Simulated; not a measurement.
# FH₄NO₂Si: what the fields show

Input

```
crystal:
  periodic: [false, false, false]
  atoms:
    - {symbol: N, position_ang: [-0.604649, 0.416547, -1.168501]}
    - {symbol: Si, position_ang: [0.279448, 0.083059, 0.229062]}
    - {symbol: O, position_ang: [0.807689, -1.448107, 0.051696]}
    - {symbol: O, position_ang: [-0.615910, 0.372354, 1.558981]}
    - {symbol: F, position_ang: [1.554981, 1.005744, 0.473313]}
    - {symbol: H, position_ang: [-1.149137, 1.257047, -1.257558]}
    - {symbol: H, position_ang: [-0.316204, 0.050409, -2.059806]}
    - {symbol: H, position_ang: [1.589225, -1.699823, 0.545035]}
    - {symbol: H, position_ang: [-1.456843, -0.083531, 1.610679]}
basis:
  gaussian: {orbitals: def2-TZVPP}
hamiltonian: {xc: pbe0, dispersion: d4}
output: {orbitals: {seedname: orbitals}}
```

Run with:

```sh
dft run in.yaml --threads 4 --pin off --events-out ev --progress --plain --max-ram 10444MiB
```

Geometry: PBE0-D4/def2-TZVP.

Computed with RKS PBE0-D4/def2-TZVPP.

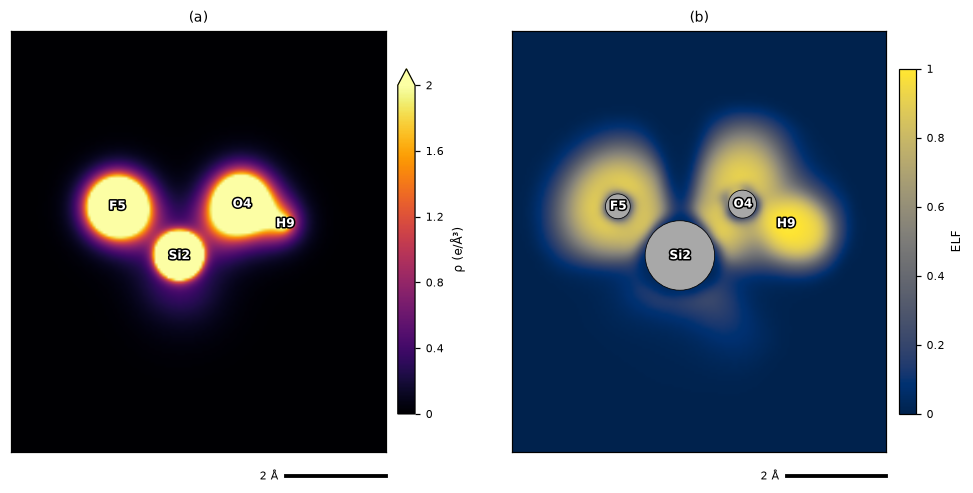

Figure 1. (a) electron density; (b) electron localisation function on the plane of atoms Si2, O4 and H9. Grey discs cover the atomic cores in the ELF map.

Question: Describe what can be read from this map.

Answer:
- The plane passes through Si, O, F and H nuclei.
- Si–F (1.59 Å): ρ at the midpoint is about 1.2 e/Å³; the ELF peaks at about 0.85 in the valence shell of F, 0.6 Å from its nucleus, and is about 0.55 at the midpoint.
- Si–O (1.63 Å): ρ is about 1.2 e/Å³ halfway; the ELF peaks at about 0.85 between the atoms; a shared but strongly polarised pair.
- O–H (0.96 Å): the density is about 3.8 e/Å³ at the midpoint; the ELF climbs to about 1 towards the hydrogen, as it does in any bond to H: a covalent bond by its length.
- The ELF also peaks beside F5 and O4, away from the bonds: lone-pair regions.

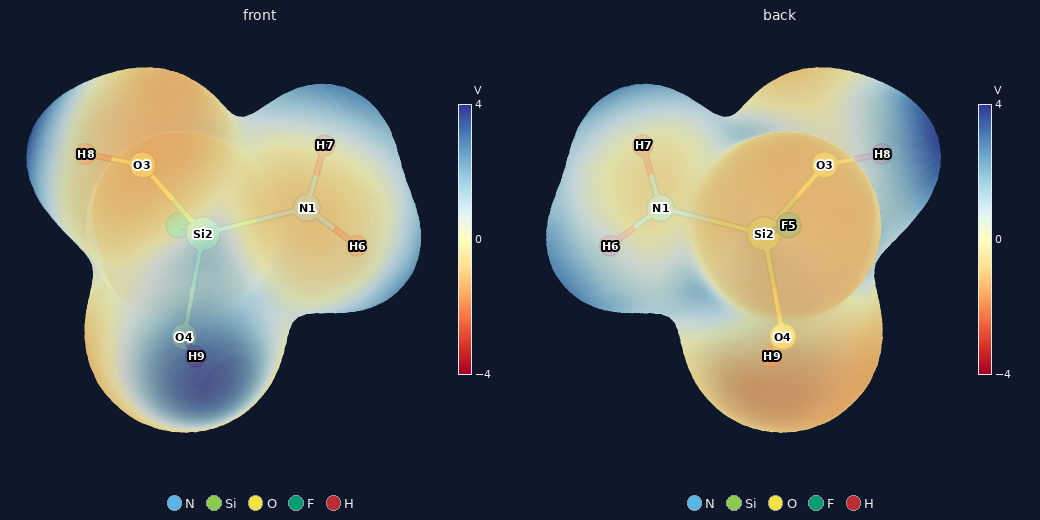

Figure 2. The molecular electrostatic potential painted on the density surface at 0.004 e/bohr³, seen from the front and from behind; the colour scale runs from red (negative) to blue (positive).

Question: Which sites attract a positive test charge, and which a negative one?

Answer: A positive charge is drawn to the negative regions and a negative charge to the positive ones. The most negative region (about −1.6 V) lies over O4, the most positive (about +3.6 V) over H8 and H9. O4 is a likely acceptor of a hydrogen bond.

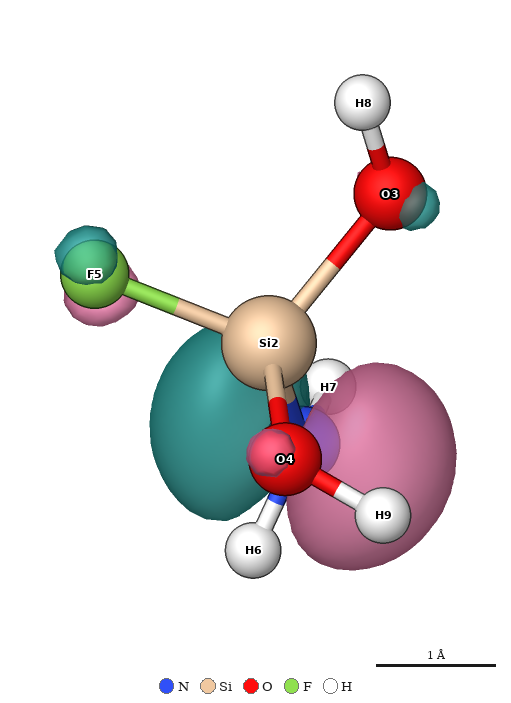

Figure 3. The HOMO at ±0.2 Å⁻³ᐟ² (teal and pink are the two phases), seen at an oblique angle.

Question: Where does this orbital lie, and at what energy?

Answer: Its weight (Hirshfeld) is mainly on N1 (about 70 %); largely a lone pair of N1. Its energy is −8.00 eV.

Cost: a run of the PBE0-D4/def2-TZVPP single point behind this (9 atoms in its input) needed 1.1 s of wall time on 4 threads of Intel Xeon 6975P-C. The host was shared, so the time is rough. The program was a development build.
